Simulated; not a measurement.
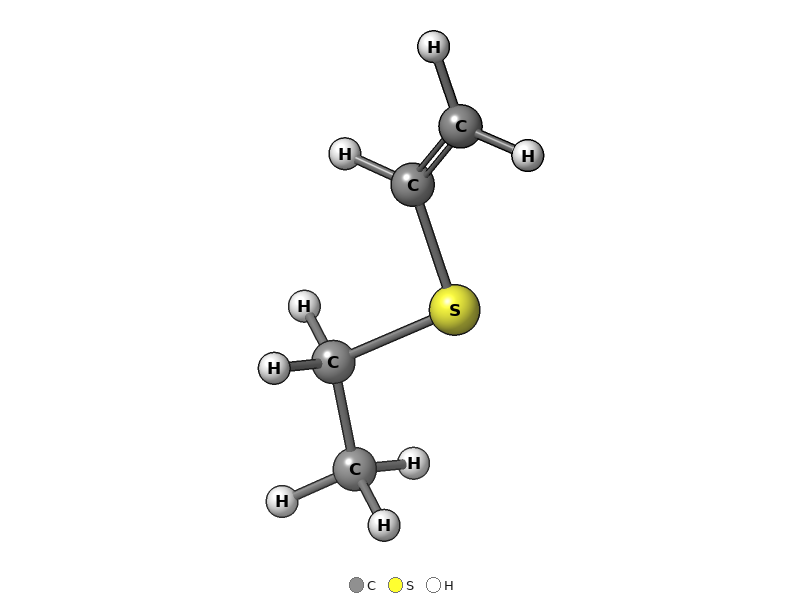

Starting geometry of the run.

Input:

```yaml
crystal:
  periodic: [false, false, false]
  atoms:
    - {symbol: C, position_ang: [2.130862, 1.881508, -0.759232]}
    - {symbol: C, position_ang: [0.959584, 1.354437, -0.419602]}
    - {symbol: S, position_ang: [0.504725, -0.301561, -0.712886]}
    - {symbol: C, position_ang: [-0.805238, -0.509455, 0.518252]}
    - {symbol: C, position_ang: [-1.444740, -1.872969, 0.350707]}
    - {symbol: H, position_ang: [2.317979, 2.938505, -0.615340]}
    - {symbol: H, position_ang: [2.923740, 1.286999, -1.198313]}
    - {symbol: H, position_ang: [0.183606, 1.971825, 0.026305]}
    - {symbol: H, position_ang: [-1.542914, 0.284182, 0.374637]}
    - {symbol: H, position_ang: [-0.374238, -0.402678, 1.515894]}
    - {symbol: H, position_ang: [-2.237349, -2.010558, 1.089268]}
    - {symbol: H, position_ang: [-1.882461, -1.983190, -0.643587]}
    - {symbol: H, position_ang: [-0.713156, -2.671944, 0.488797]}
basis:
  gaussian: {orbitals: "6-31G*"}
hamiltonian: {xc: {name: r2SCAN}, dispersion: d4}
md: {timestep: 0.5 fs, n_steps: 50, ensemble: nve, temperature: 1000, initial_velocities: maxwell_boltzmann, seed: 121}
```

It was started with:

```sh
dft run in.yaml --threads 4 --pin off --events-out ev --progress --plain --max-ram 10444MiB
```

Result (its end):

```
mean field -15108.29389097 eV, -555.2195597239 hartree, gradient 1.6e-5 eV, S^2 0.000000; 1 other end points of the search recorded, 0 dependent functions left out
the calculation of the forces begins
reference -15108.29389914 eV, -555.2195600240 hartree; 24, 24 occupied and 71, 71 virtual orbitals, 1230 factors
md step    50: t =    25.00 fs  T =   403.6 K  F+E_penalty+E_count = -15108.35835292 eV  E_kin = 0.573857 eV  conserved = -15107.78449586 eV  (51 SCF iters, 3 dispersion substeps)
Total energy: -15108.35836108 eV, -555.2219289567 hartree
Atom 0 at     2.274365     1.970522    -0.836177 Å, force    -3.194435    -3.069056     0.574587 eV/Å
Atom 1 at     1.005571     1.393382    -0.498647 Å, force     2.646477     2.011718     0.055466 eV/Å
Atom 2 at     0.435187    -0.307088    -0.655242 Å, force     1.037104     1.048451     0.279458 eV/Å
Atom 3 at    -0.874710    -0.569231     0.633298 Å, force    -0.591771     2.768367     0.937961 eV/Å
Atom 4 at    -1.404173    -1.933415     0.270116 Å, force    -1.281008     0.880722    -0.251989 eV/Å
Atom 5 at     2.477840     3.059648    -0.814618 Å, force    -0.188032    -0.888914     0.086741 eV/Å
Atom 6 at     2.998432     1.195672    -1.153793 Å, force     0.122473     1.020763    -0.140772 eV/Å
Atom 7 at     0.302269     2.083861    -0.019159 Å, force    -0.345956    -0.236920    -0.277154 eV/Å
Atom 8 at    -1.666940     0.317940     0.463523 Å, force     1.434786    -2.037577     0.444546 eV/Å
Atom 9 at    -0.533303    -0.495029     1.738794 Å, force    -0.139992    -0.064474    -1.784896 eV/Å
Atom 10 at    -2.379188    -2.094956     0.788387 Å, force     0.676640    -0.292337    -0.311854 eV/Å
Atom 11 at    -1.556616    -1.876818    -0.816392 Å, force    -0.405143    -0.532969     0.065257 eV/Å
Atom 12 at    -0.669076    -2.693566     0.465679 Å, force     0.228857    -0.607774     0.322649 eV/Å
Dipole moment:    -0.265669     0.029647     0.260685 e Å
```

The run converged.

Time and hardware: the run behind this (13 atoms in its input) took 86 s on 4 threads of AMD EPYC 7R13. The host was shared, so the time is rough. The program was a development build.
